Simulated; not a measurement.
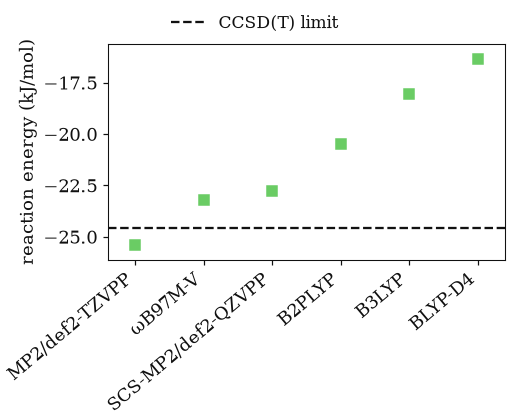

Electronic reaction energy of C₂H₃Cl₃ (ClCC(Cl)Cl) + CH₄ (C) → C₃H₆Cl₂ (CCC(Cl)Cl) + HCl (Cl) (SMILES in brackets) at several levels (functionals in def2-TZVPP unless a basis is named), isolated molecules at PBE0-D4 triple-zeta geometries, minima by their frequencies, no zero-point or thermal terms. The line is frozen-core CCSD(T) at the basis limit (MP2 extrapolated from triple and quadruple zeta, plus CCSD(T) less MP2 in a smaller set). B2PLYP holds a correlation term that converges slowly with the basis, so part of the distance to the limit is basis error. No dispersion term is added to B2PLYP and B3LYP. The distance of MP2/def2-TZVPP and SCS-MP2/def2-QZVPP to the limit includes basis error.

What do zero-point energy and temperature add?

Zero-point change −1.7 kJ/mol; at 298.15 K and 1 bar the CCSD(T) limit plus thermal terms gives an enthalpy of reaction of −26.6 and a free energy of −26.4 kJ/mol (harmonic PBE0-D4 modes, ideal gas).

Which level comes closest to the line (CCSD(T) limit), and which misses most?

Closest MP2/def2-TZVPP (−25.4 kJ/mol), against −24.6 kJ/mol; farthest BLYP-D4 (−16.4 kJ/mol).

Caveats: one conformer of each flexible molecule.
